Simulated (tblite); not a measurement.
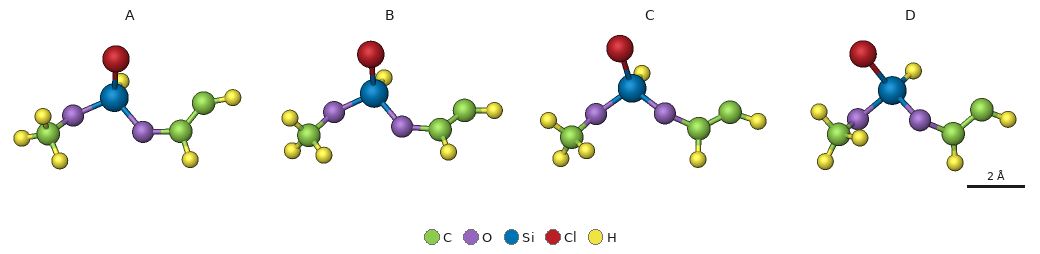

4 geometries from one relaxation of C3H6ClO2Si (multiplicity 2), in shuffled order. The picture is a ball-and-stick view, seen face on.

Computed with GFN2-xTB geometry optimisation, gas phase in tblite 0.8.0. 

**Put them in the order of the run, from the start to the converged end.**

D, C, B, A. They are steps 0, 41, 78, 122, at +1.400 eV, +0.155 eV, +0.037 eV relative to the last. The energy falls by 1.400 eV in 122 geometry steps. The atom that moves furthest after the best rigid fit is an H atom (1.20 Å). By element the largest moves are H 1.20 Å, Cl 1.18 Å, O 0.90 Å, C 0.38 Å, Si 0.32 Å. Among the contacts that change: O–Si 1.753 → 1.631 Å, O–Si 1.725 → 1.606 Å, Cl–Si 2.109 → 2.015 Å, C–O 1.393 → 1.355 Å. Among the angles between lasting bonds that change: Si–O–C 104.9° → 132.7°, C–C–H 118.3° → 137.8°, C–O–Si 116.5° → 130.2°. Among other motions, groups turn about O–Si by about 90°, C–O by about 80°, C–O by about 30°.

Cost: the GFN2-xTB geometry optimisation behind this (13 atoms in its input) took 0.7 s on one thread of Arm Neoverse V2, with a peak memory of 0.18 GiB. The host was shared with other jobs, which can slow a run.
